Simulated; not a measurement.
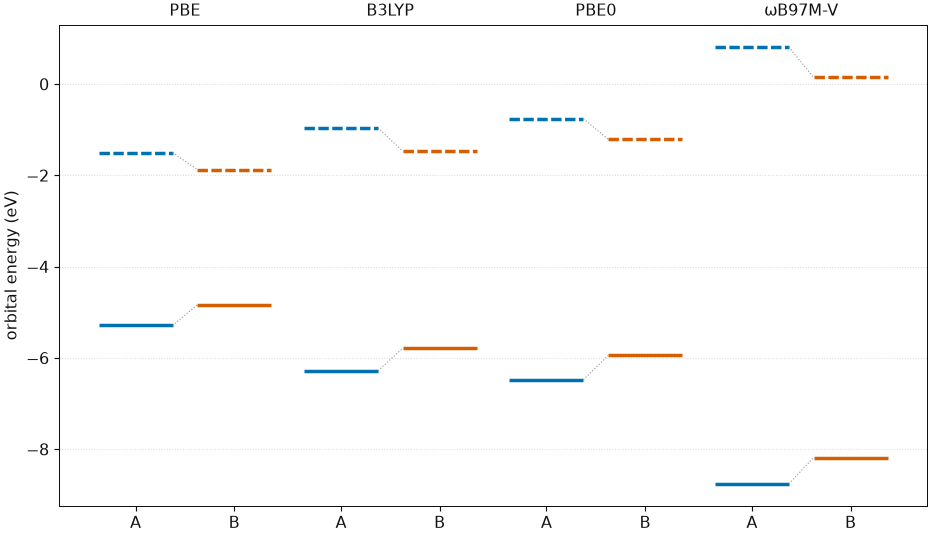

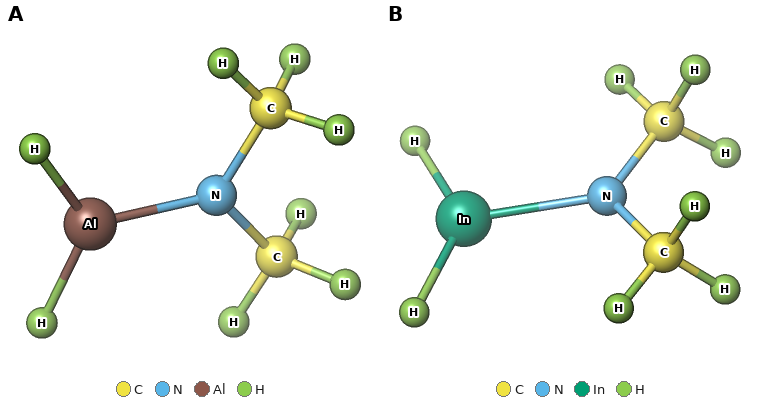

One change: A, C₂H₈AlN (SMILES C[N](C)[AlH2]), becomes B, C₂H₈InN (SMILES C[N](C)[InH2]). AlH₂ on N is replaced by InH₂. HOMO (solid) and LUMO (dashed) computed in def2-TZVPP at PBE0-D4/def2-TZVP geometries, both minima by their frequencies, gas phase. Empty levels above zero depend strongly on the basis.

What does the change do to HOMO and LUMO?

Answer. PBE: the HOMO rises by 0.45 eV, the LUMO falls by 0.37 eV, and the separation goes from 3.79 to 2.96 eV. B3LYP: the HOMO rises by 0.49 eV, the LUMO falls by 0.51 eV, and the separation goes from 5.32 to 4.32 eV. PBE0: the HOMO rises by 0.53 eV, the LUMO falls by 0.45 eV, and the separation goes from 5.72 to 4.74 eV. ωB97M-V: the HOMO rises by 0.57 eV, the LUMO falls by 0.67 eV, and the separation goes from 9.57 to 8.33 eV.

Do the functionals agree on the effect?

Answer. They agree on the direction for both levels; the HOMO shift lies between 0.45 and 0.57 eV and the LUMO shift between −0.67 and −0.37 eV, while the separations themselves differ by up to 5.8 eV between functionals.

Caveats: core potentials past krypton; spin-orbit coupling is left out, and with In it can shift these values.
